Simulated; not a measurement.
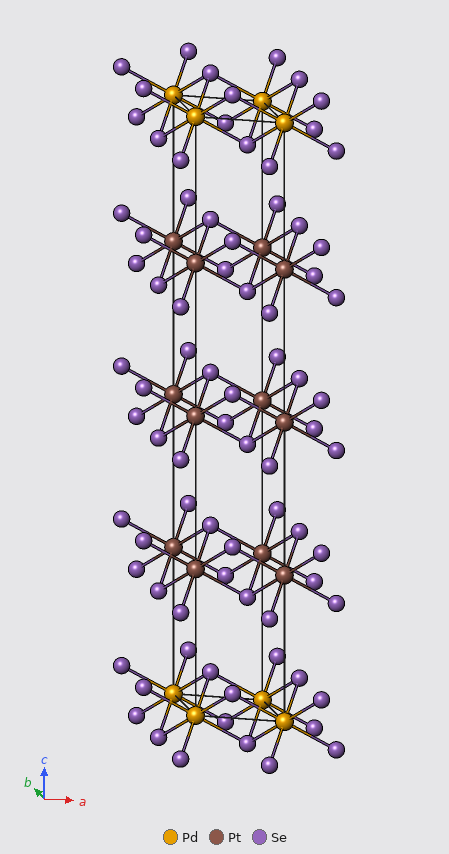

Drawn in the ball-and-stick manner and seen slightly off an axis. The lines enclose the conventional unit cell; boundary atoms appear with their images. Some atoms of the next cells are drawn as well.

PdPt₃Se₈, space group P-3m1 (No. 164), a = 3.752 Å, b = 3.752 Å, c = 25.001 Å, α = 90.00°, β = 90.00°, γ = 120.00°. Its origin is a structure type filled with these elements by a generator (whether the compound takes this form wasn't checked). Earlier steps of the study, as a rule a relaxation of our own, may have changed the cell and positions, so they can lie some per cent off the listed ones. An electronic-structure calculation with the program was run on it.

This one geometry was computed with an electronic-structure code (DFT, plane waves, PAW) at three levels of theory: LDA, PBE and r2SCAN.

> Which level gives the highest pressure at this volume, and what does that say about its equilibrium volume?

Highest: PBE (0.0 GPa), which points to the largest equilibrium volume. Lowest, with the smallest volume: LDA (-5.7 GPa). Levels within 0.5 GPa of each other can't be told apart.

> How does the band gap change with the level of theory?

LDA: a gap of 0.34 eV, indirect; PBE: a gap of 0.42 eV, indirect; r2SCAN: a gap of 0.56 eV, indirect.

> Collect the results in a table.

| level | cutoff (eV) | k-mesh of the run's cell | gap (eV) | pressure (GPa) |
| --- | --- | --- | --- | --- |
| LDA | 420 | 12×12×2 | 0.34 | -5.7 |
| PBE | 420 | 12×12×2 | 0.42 | 0.0 |
| r2SCAN | 500 | 12×12×2 | 0.56 | -2.1 |

Gaps are taken on the k-mesh, the band path or extra points of each run.

Wall time of the runs with 12 atoms in the input: LDA single point, 2 min; PBE single point, 2.2 min; r2SCAN single point, 3.5 min. They ran on 4 threads of Intel Xeon Platinum 8259CL (Skylake/Cascade Lake). Launch command: `dft run input.yaml --threads 4 --pin off --max-ram 8192MiB --backend cpu --events-out ev --progress --plain --runs-dir out`. This isn't a like-for-like benchmark. The hosts were shared, so the times are rough. The program was a development build.
